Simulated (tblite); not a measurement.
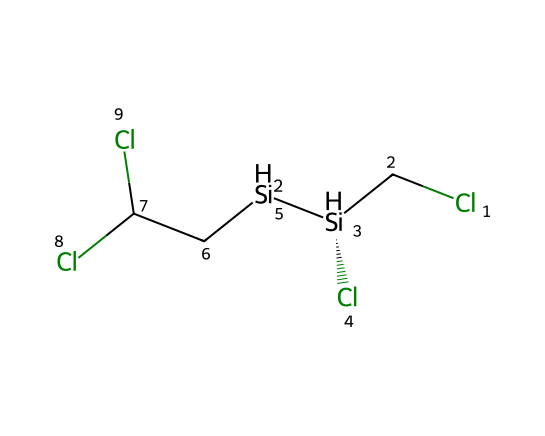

A structural formula, with wedges where it has stereocentres; small numbers name the atoms. The configuration is that of a computed structure (GFN2-xTB).

> Give the R/S and E/Z labels.

Si3: S.

> Write the isomeric SMILES.

ClC[Si@H](Cl)[SiH2]CC(Cl)Cl

Timing: the GFN2-xTB harmonic vibrations run behind this (17 atoms in its input) took 2.4 s of wall time on one thread of Arm Neoverse N1, with a peak memory of 0.18 GiB. The host was shared with other jobs, which can slow a run.
